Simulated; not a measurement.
# Charge states of Ta_C in C

Ta on a C site (Ta_C) in C (Fd3̄m), in a supercell of 128 atoms, by PBEsol. Formation energies are given with chemical potentials of the pure elements. The solid line is the lowest formation energy, dotted lines continue each charge state, and the slope is the charge.

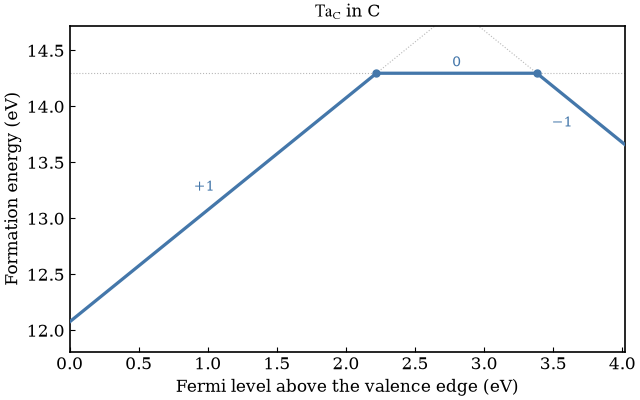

## Questions

1. Which charge state is the lowest with the Fermi level 2.4 eV above the valence edge, and what does the defect cost there?
2. Where is the level ε(0/−1)?
3. Does it act as a donor or an acceptor when the Fermi level is in the middle of the gap?

## Answers

1. 0, at 14.30 eV.
2. 3.38 eV above the valence edge, which is 0.64 eV below the conduction edge.
3. As a donor: it is positively charged.

Charge states from +1 to −1 were run. The corrections for finite cell size reach 0.75 eV. PBEsol gives a gap of 4.02 eV, probably less than the measured one, and it can misplace deep levels by an eV or more. The chemical potential of Ta is that of the pure element; where a compound with the host's elements holds it more firmly, the true limit is lower, which raises all these energies alike and leaves the levels alone.

Values given without a source come from calculations.

Wall times in the study that this comes from, which may hold more runs than are used here, all on 4 threads of Arm Neoverse V1, shared host:

| run | level | formula | atoms | charge | k-mesh | cutoff | runs | wall time |
| --- | --- | --- | --- | --- | --- | --- | --- | --- |
| relaxation of atoms | PBEsol | TaC127 | 128 | -1 | 1×1×1 | 420 eV | 1 | 4.6 min |
| relaxation of atoms | PBEsol, spin-polarised | TaC127 | 128 | 0 | 1×1×1 | 420 eV | 1 | 7 min |
| relaxation of atoms | PBEsol | TaC127 | 128 | +1 | 1×1×1 | 420 eV | 1 | 2.5 min |
| relaxation of atoms | PBEsol, spin-polarised | TaC127 | 128 | -1 | 1×1×1 | 420 eV | 1 | 4.1 min |
| relaxation of atoms and bands | PBEsol | C | 2 | 0 | 4×4×4 | 420 eV | 1 | 0.76 s |
| SCF, from a saved state | PBEsol | TaC127 | 128 | -1 | 2×2×2 | 420 eV | 1 | 2.9 min |
| SCF, from a saved state | PBEsol, spin-polarised | TaC127 | 128 | 0 | 2×2×2 | 420 eV | 3 | 3.5 to 4.7 min each |
| SCF and fields at the nuclei, from a saved state | PBEsol, spin-polarised | TaC127 | 128 | 0 | 2×2×2 | 420 eV | 1 | 5.7 min |
| SCF, from a saved state | PBEsol | TaC127 | 128 | +1 | 2×2×2 | 420 eV | 1 | 1.7 min |
| SCF and fields at the nuclei, from a saved state | PBEsol, spin-polarised | TaC127 | 128 | -1 | 2×2×2 | 420 eV | 1 | 3.5 min |
| SCF and bands | PBEsol | C | 2 | 0 | 8×8×8 | 420 eV | 1 | 0.79 s |
| place-levels (post-processing) | PBEsol | TaC127 | 128 | 0 | – | – | 1 | 0.88 s |

Each time is that of one step. Some steps read the files of earlier runs, which need not all be listed here.
